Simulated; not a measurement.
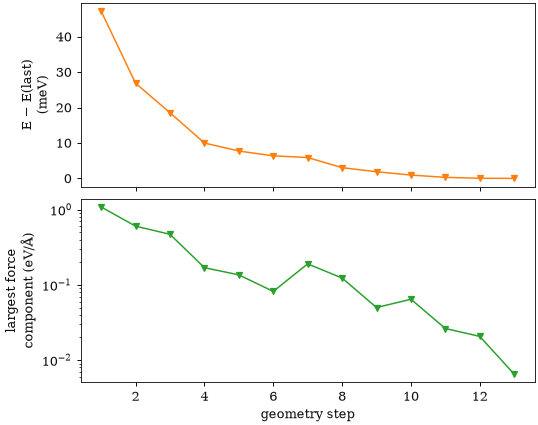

History of a geometry optimisation.

System: an isomer of formula CHBNaO (charge −1).
Method: RKS PBE0-D4/def2-TZVPD.

**How did the optimisation end?**

The optimisation met its thresholds at geometry 13, counting the start as the first. The energy fell by about 47 meV from the first step to the last. The largest force on an atom goes from about 1.1 eV/Å at the start to 7 × 10⁻³ eV/Å at the end.

Timing: the PBE0-D4/def2-TZVPD relaxation behind this (5 atoms in its input) took 54 s of wall time on 2 threads of Intel Xeon Platinum 8488C. The host was shared, so the time is rough. The program was a development build.
